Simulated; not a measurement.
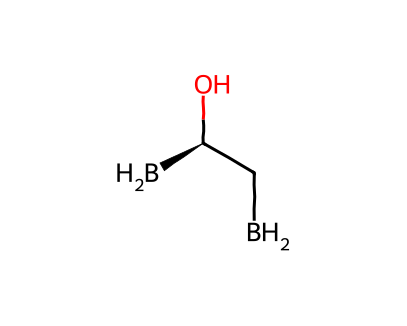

Structural formula above. The computed structure is the end point of a PBE0-D4/def2-TZVP optimisation. No frequency run is at hand to confirm it as a minimum.

What does the molecule look like in three dimensions?

It has 13 atoms: 2 carbon, 8 hydrogen, 2 boron and 1 oxygen (C₂H₈B₂O). SMILES: `BC[C@@H](B)O`. It has no ring. Among its groups: alcohol, B–H bond. This geometry has C1 symmetry. Coordination: 2 B trigonal planar; 2 C tetrahedral; 1 O bent.

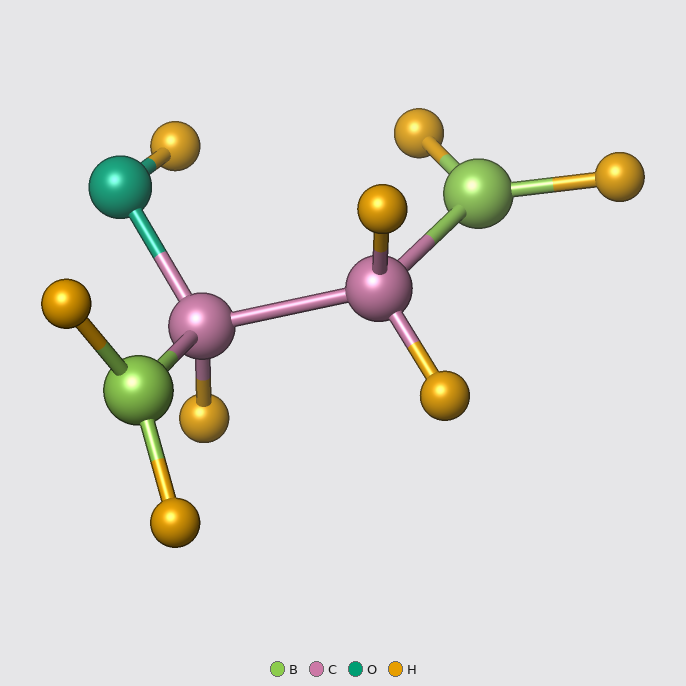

The PBE0-D4/def2-TZVP relaxation behind this (13 atoms in its input) took 81 s (wall time) on 4 threads of Arm Neoverse V2. The host was shared with other jobs. The program was a development build.
